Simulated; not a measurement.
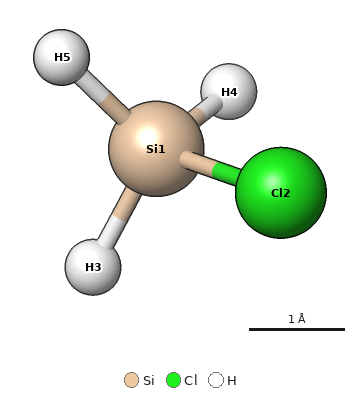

Figure 1. The input geometry (ball-and-stick view, seen at a tilt; atoms are numbered from 1 in the order of the input). Bond lengths as drawn: Cl–Si 2.05 Å and H–Si 1.48 Å.

## SiH$_{3}$Cl (charge +1): geometry relaxation

The run: geometry relaxation of SiH$_{3}$Cl, charge +1, multiplicity 2. Method and program: B3LYP/def2-SVP, UKS.

The geometry comes from this level: PBE0-D4/def2-TZVP. Figures and captions count atoms from 1; the log counts them from 0 in places.

**The program's output**
```
The last accepted step is kept in runs//last_step.txt (removed where the run ends without a failure and the disk answers)
Functional definition: B3LYP
  name "B3LYP"
  parameter a0 = 0.2
  parameter ax = 0.72
  parameter ac = 0.81
  exchange = (1 - a0 - ax)*slater_x + ax*b88_x + a0*exact_x
  correlation = (1 - ac)*vwn_rpa_c + ac*lyp_c
511 factors; integrals over basis functions are off by at most 1.5e-4 eV
mean field evaluation 1: about -20432.1181 eV, gradient 1.4e1 eV
mean field evaluation 2: about -20430.8092 eV, gradient 2.0e1 eV
mean field evaluation 4: about -20433.3028 eV, gradient 1.5e0 eV
mean field evaluation 8: about -20433.3175 eV, gradient 3.1e-2 eV
mean field evaluation 16: about -20433.3183 eV, gradient 3.3e-2 eV
mean field evaluation 32: about -20433.3175 eV, gradient 8.2e-2 eV
mean field -20433.31954777 eV, -750.9106431790 hartree, gradient 1.1e-7 eV, S^2 0.755960; 3 other end points of the search recorded, 0 dependent functions left out
the calculation of the forces begins
reference -20433.31973955 eV, -750.9106502269 hartree; 17, 16 occupied and 34, 35 virtual orbitals, 511 factors
relax step   1: F+E_penalty+E_count = -20433.31954777 eV  Δ(F+E_penalty+E_count) = +0.000e0 eV  max|allowed force component| = 1.615e0 eV/Å  Δτ_max = 0.0000 Å  (307 SCF iters, accepted)
these checks for a lower state are left out or cut short: starts, cluster_reference, orbital_swaps, neighbouring_geometries, increment
511 factors; integrals over basis functions are off by at most 1.7e-4 eV
mean field evaluation 64: about -20433.5109 eV, gradient 1.6e-1 eV
mean field -20433.51380511 eV, -750.9177820048 hartree, gradient 9.7e-6 eV, S^2 0.755803; 1 other end points of the search recorded, 0 dependent functions left out
the calculation of the forces begins
reference -20433.51399818 eV, -750.9177890999 hartree; 17, 16 occupied and 34, 35 virtual orbitals, 511 factors
relax step   2: F+E_penalty+E_count = -20433.51380511 eV  Δ(F+E_penalty+E_count) = -1.943e-1 eV  max|allowed force component| = 6.405e-1 eV/Å  Δτ_max = 0.1239 Å  (44 SCF iters, accepted)
these checks for a lower state are left out or cut short: starts, cluster_reference, orbital_swaps, neighbouring_geometries, increment
511 factors; integrals over basis functions are off by at most 1.6e-4 eV
mean field -20433.56868751 eV, -750.9197988956 hartree, gradient 2.3e-5 eV, S^2 0.755385; 0 other end points of the search recorded, 0 dependent functions left out
the calculation of the forces begins
reference -20433.56888106 eV, -750.9198060083 hartree; 17, 16 occupied and 34, 35 virtual orbitals, 511 factors
relax step   3: F+E_penalty+E_count = -20433.56868751 eV  Δ(F+E_penalty+E_count) = -5.488e-2 eV  max|allowed force component| = 3.323e-1 eV/Å  Δτ_max = 0.1422 Å  (30 SCF iters, accepted)
these checks for a lower state are left out or cut short: starts, cluster_reference, orbital_swaps, neighbouring_geometries, increment
511 factors; integrals over basis functions are off by at most 1.7e-4 eV
mean field -20433.58292427 eV, -750.9203220871 hartree, gradient 9.3e-6 eV, S^2 0.754745; 0 other end points of the search recorded, 0 dependent functions left out
the calculation of the forces begins
reference -20433.58311752 eV, -750.9203291889 hartree; 17, 16 occupied and 34, 35 virtual orbitals, 511 factors
relax step   4: F+E_penalty+E_count = -20433.58292427 eV  Δ(F+E_penalty+E_count) = -1.424e-2 eV  max|allowed force component| = 2.546e-1 eV/Å  Δτ_max = 0.1121 Å  (30 SCF iters, accepted)
these checks for a lower state are left out or cut short: starts, cluster_reference, orbital_swaps, neighbouring_geometries, increment
511 factors; integrals over basis functions are off by at most 1.6e-4 eV
mean field -20433.58671536 eV, -750.9204614070 hartree, gradient 5.2e-5 eV, S^2 0.754927; 0 other end points of the search recorded, 0 dependent functions left out
the calculation of the forces begins
reference -20433.58690827 eV, -750.9204684963 hartree; 17, 16 occupied and 34, 35 virtual orbitals, 511 factors
relax step   5: F+E_penalty+E_count = -20433.58671536 eV  Δ(F+E_penalty+E_count) = -3.791e-3 eV  max|allowed force component| = 1.094e-1 eV/Å  Δτ_max = 0.0184 Å  (26 SCF iters, accepted)
these checks for a lower state are left out or cut short: starts, cluster_reference, orbital_swaps, neighbouring_geometries, increment
511 factors; integrals over basis functions are off by at most 1.6e-4 eV
mean field evaluation 96: about -20433.5863 eV, gradient 2.8e-3 eV
mean field -20433.58738337 eV, -750.9204859558 hartree, gradient 5.3e-5 eV, S^2 0.755073; 0 other end points of the search recorded, 0 dependent functions left out
the calculation of the forces begins
reference -20433.58757606 eV, -750.9204930370 hartree; 17, 16 occupied and 34, 35 virtual orbitals, 511 factors
relax step   6: F+E_penalty+E_count = -20433.58738337 eV  Δ(F+E_penalty+E_count) = -6.680e-4 eV  max|allowed force component| = 3.031e-2 eV/Å  Δτ_max = 0.0101 Å  (27 SCF iters, accepted)
these checks for a lower state are left out or cut short: starts, cluster_reference, orbital_swaps, neighbouring_geometries, increment
511 factors; integrals over basis functions are off by at most 1.5e-4 eV
mean field -20433.58654202 eV, -750.9204550366 hartree, gradient 9.2e-6 eV, S^2 0.754984; 0 other end points of the search recorded, 0 dependent functions left out
the calculation of the forces begins
reference -20433.58673458 eV, -750.9204621133 hartree; 17, 16 occupied and 34, 35 virtual orbitals, 511 factors
relax step   7: F+E_penalty+E_count = -20433.58654202 eV  Δ(F+E_penalty+E_count) = +8.414e-4 eV  max|allowed force component| = 6.814e-2 eV/Å  Δτ_max = 0.0133 Å  (30 SCF iters, rejected (line search))
these checks for a lower state are left out or cut short: starts, cluster_reference, orbital_swaps, neighbouring_geometries, increment
511 factors; integrals over basis functions are off by at most 1.5e-4 eV
mean field -20433.58754544 eV, -750.9204919117 hartree, gradient 1.3e-5 eV, S^2 0.755106; 0 other end points of the search recorded, 0 dependent functions left out
the calculation of the forces begins
reference -20433.58773815 eV, -750.9204989937 hartree; 17, 16 occupied and 34, 35 virtual orbitals, 511 factors
relax step   8: F+E_penalty+E_count = -20433.58754544 eV  Δ(F+E_penalty+E_count) = -1.621e-4 eV  max|allowed force component| = 4.967e-3 eV/Å  Δτ_max = 0.0064 Å  (26 SCF iters, accepted)
511 factors; integrals over basis functions are off by at most 1.5e-4 eV
mean field evaluation 128: about -20433.5875 eV, gradient 7.4e-5 eV
```

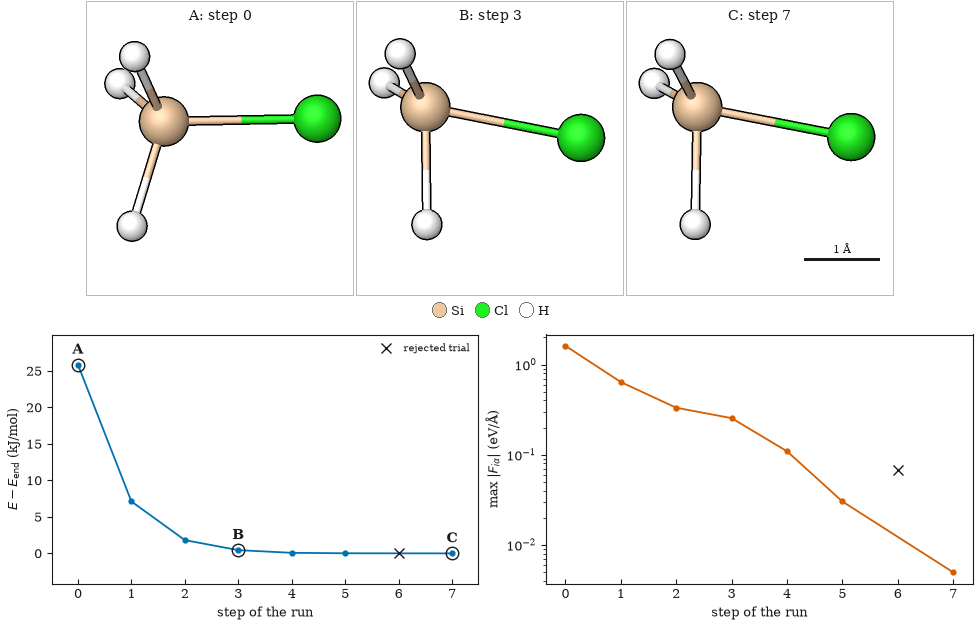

Figure 2. Frames of the relaxation (ball-and-stick view, seen at a tilt) above the curves, on which the letters mark them (the first geometry is step 0 here and step 1 in the log).

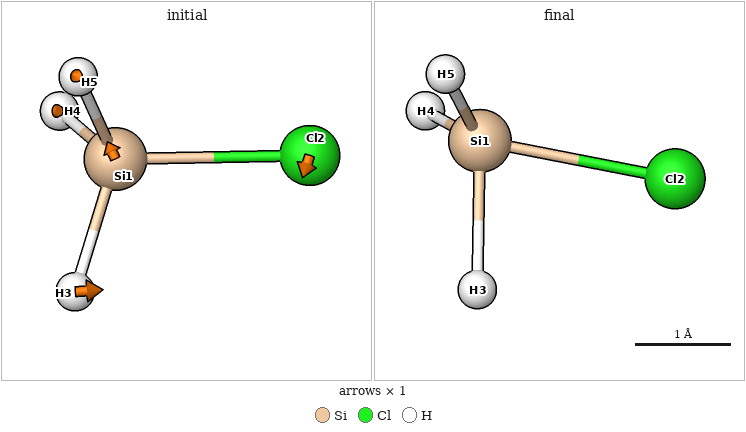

Figure 3. Before (left) and after (right) the relaxation, at one scale (ball-and-stick view, seen at a tilt). The orange arrows give the displacements, at true length. H3 moves most after the best rigid fit: 0.31 Å. Largest moves by element: H 0.31 Å, Cl 0.26 Å, Si 0.21 Å. Distances before and after: Si1–H3 1.481 → 1.584 Å, Si1–Cl2 2.054 → 2.096 Å. Among the angles that change: Cl2–Si1–H3 108.5° → 80.6°, H4–Si1–H5 110.4° → 124.0°, Cl2–Si1–H4 108.5° → 112.1°. The energy falls by 25.9 kJ/mol in 7 geometry steps. Largest force component: 1.6 eV/Å at the start, 0.005 eV/Å at the end. The line search rejected the trial step at point 6 (counted from 0) and went back. (Atoms are counted from 1 in the order of the input.)

```
mean field -20433.58754544 eV, -750.9204919117 hartree, gradient 1.3e-5 eV, S^2 0.755106; 3 other end points of the search recorded, 0 dependent functions left out
the calculation of the forces begins
reference -20433.58773815 eV, -750.9204989937 hartree; 17, 16 occupied and 34, 35 virtual orbitals, 511 factors
Total energy: -20433.58773815 eV, -750.9204989937 hartree
Atom 0 at    -0.137708     0.127954    -0.211597 Å, force    -0.003860     0.002209    -0.003107 eV/Å
Atom 1 at     1.685801    -0.600063     0.522033 Å, force     0.000592    -0.000808     0.001419 eV/Å
Atom 2 at    -0.650430    -0.561527     1.119666 Å, force     0.002342     0.002274    -0.004520 eV/Å
Atom 3 at    -0.608327    -0.636267    -1.384966 Å, force     0.000920     0.001291     0.004883 eV/Å
Atom 4 at    -0.239437     1.596403    -0.086637 Å, force     0.000005    -0.004967     0.001325 eV/Å
Dipole moment:    -0.530943     0.178093    -0.155329 e Å
```

**Trajectory as extended XYZ (Å, eV, eV/Å), 8 frames, from step=1 to step=8**
```
5
Properties=species:S:1:pos:R:3:forces:R:3 step=1 energy=-20433.31955
Si   -0.1120    0.0186   -0.0309   -0.5575   1.0313  -1.6151
Cl    1.8383   -0.5135    0.3299    0.7204  -0.3195   0.3448
H    -0.9509   -0.4883    1.0791   -0.2968  -0.4594   0.8747
H    -0.5347   -0.5857   -1.3149    0.0045  -0.5040  -0.0221
H    -0.1908    1.4954   -0.1047    0.1294   0.2516   0.4177
5
Properties=species:S:1:pos:R:3:forces:R:3 step=2 energy=-20433.51380
Si   -0.1541    0.0823   -0.1285   -0.0370   0.3788  -0.6405
Cl    1.7953   -0.5314    0.3729    0.0674  -0.1116   0.1728
H    -0.8729   -0.5062    1.0878    0.0211  -0.1764   0.2975
H    -0.5474   -0.6982   -1.3493    0.0191   0.2258   0.2428
H    -0.1709    1.5800   -0.0244   -0.0706  -0.3165  -0.0725
5
Properties=species:S:1:pos:R:3:forces:R:3 step=3 energy=-20433.56869
Si   -0.1522    0.1166   -0.1880    0.1813   0.0004  -0.0515
Cl    1.7483   -0.5824    0.4740   -0.3323   0.0858  -0.0533
H    -0.7367   -0.5410    1.1090    0.0909  -0.0259   0.0186
H    -0.5923   -0.6679   -1.3781    0.0646   0.1793   0.1649
H    -0.2173    1.6014   -0.0584   -0.0046  -0.2396  -0.0787
5
Properties=species:S:1:pos:R:3:forces:R:3 step=4 energy=-20433.58292
Si   -0.1611    0.1339   -0.2152    0.2546  -0.1347   0.1594
Cl    1.6804   -0.6050    0.5321   -0.1769   0.0782  -0.0841
H    -0.6293   -0.5685    1.1256   -0.0152   0.0462  -0.0753
H    -0.6053   -0.6381   -1.3940   -0.0267   0.0326   0.0160
H    -0.2348    1.6042   -0.0901   -0.0357  -0.0224  -0.0160
5
Properties=species:S:1:pos:R:3:forces:R:3 step=5 energy=-20433.58672
Si   -0.1445    0.1289   -0.2114    0.1094  -0.0343   0.0279
Cl    1.6885   -0.6038    0.5278   -0.1003   0.0442  -0.0476
H    -0.6433   -0.5609    1.1166   -0.0162  -0.0149   0.0303
H    -0.6098   -0.6346   -1.3861    0.0020  -0.0067  -0.0106
H    -0.2410    1.5969   -0.0884    0.0050   0.0116   0.0000
5
Properties=species:S:1:pos:R:3:forces:R:3 step=6 energy=-20433.58738
Si   -0.1355    0.1300   -0.2156    0.0109  -0.0205   0.0303
Cl    1.6845   -0.6023    0.5262   -0.0218   0.0136  -0.0168
H    -0.6455   -0.5601    1.1157   -0.0040  -0.0059   0.0114
H    -0.6114   -0.6378   -1.3836    0.0069   0.0036  -0.0141
H    -0.2422    1.5968   -0.0842    0.0079   0.0092  -0.0109
5
Properties=species:S:1:pos:R:3:forces:R:3 step=7 energy=-20433.58654 accepted=F
Si   -0.1471    0.1281   -0.2096    0.0570  -0.0025  -0.0067
Cl    1.6804   -0.5960    0.5175    0.0553  -0.0267   0.0278
H    -0.6490   -0.5607    1.1177   -0.0274  -0.0181   0.0388
H    -0.6019   -0.6383   -1.3827   -0.0491  -0.0209  -0.0556
H    -0.2325    1.5936   -0.0845   -0.0358   0.0681  -0.0042
5
Properties=species:S:1:pos:R:3:forces:R:3 step=8 energy=-20433.58754
Si   -0.1377    0.1280   -0.2116   -0.0039   0.0022  -0.0031
Cl    1.6858   -0.6001    0.5220    0.0006  -0.0008   0.0014
H    -0.6504   -0.5615    1.1197    0.0023   0.0023  -0.0045
H    -0.6083   -0.6363   -1.3850    0.0009   0.0013   0.0049
H    -0.2394    1.5964   -0.0866    0.0000  -0.0050   0.0013
```

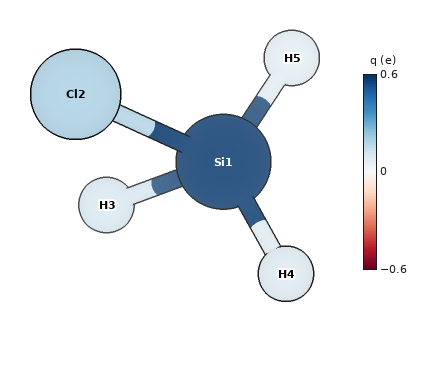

Figure 4. Mulliken charges, as the colour of each atom (ball-and-stick view, seen at a tilt; atoms are numbered from 1 in the order of the input). By element: Si +0.57, Cl +0.17 and H +0.07 to +0.11 e.

The run was set up as follows.

**The input**
```yaml
crystal:
  periodic: [false, false, false]
  atoms:
    - symbol: Si
      position_ang: [-0.112000, 0.018600, -0.030900]
    - symbol: Cl
      position_ang: [1.838300, -0.513500, 0.329900]
    - symbol: H
      position_ang: [-0.950900, -0.488300, 1.079100]
    - symbol: H
      position_ang: [-0.534700, -0.585700, -1.314900]
    - symbol: H
      position_ang: [-0.190800, 1.495400, -0.104700]
basis:
  gaussian: {orbitals: def2-SVP}
magnetization: {spin_polarized: true, initial_magnetization: 1}
total_charge: 1
relax: {}
hamiltonian: {xc: {name: B3LYP}}
```

Launch command:
```bash
dft run molecule.yaml --threads 1 --pin off --max-ram 3480MiB --events-out events.jsonl --progress --plain --runs-dir runs
```

**Key numbers**

```csv
quantity,value
outcome,converged
total energy,−750.920499 hartree
basis functions,51
largest force,0.006 eV/Å
⟨S²⟩,0.755
SCF solution under orbital rotations,stable
hardware,"1 thread of Arm Neoverse V2, 24 GiB of memory available, shared host"
wall time,21 s
peak memory,0.12 GiB
```
